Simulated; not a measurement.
# Density of states of a random alloy of the wurtzite AlN-ScN line, x = 0.3889

Random alloy of the wurtzite AlN-ScN line, x = 0.3889, where x is the fraction of Sc on Al sites. The cell has 72 atoms, relaxed with the functional used here. A PBE calculation by the program (a plane-wave cutoff of 420 eV and 2 × 2 × 2 k-points). The curves show what each element contributes.

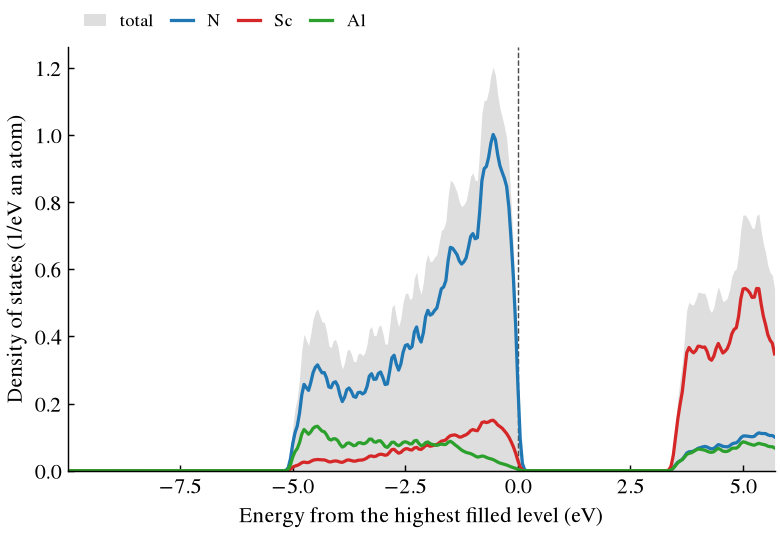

The gap between the highest filled and the lowest empty level is 3.5 eV. The uppermost 1.5 eV of filled states are mostly N p (about 80 %). In the first eV above the gap, Sc d has the largest share (about 70 %). PBE as a rule gives too small a gap. The finest spikes come from the small number of k-points. Another cell of the same composition would give somewhat different levels, above all at the edges of the gap, where single levels can stand apart from the rest.

The run (SCF and DOS, PBE, Sc7Al11N18, 72 atoms, k-mesh 2×2×2, cutoff 420 eV) took 85 s on 4 threads of Arm Neoverse V1, shared host.
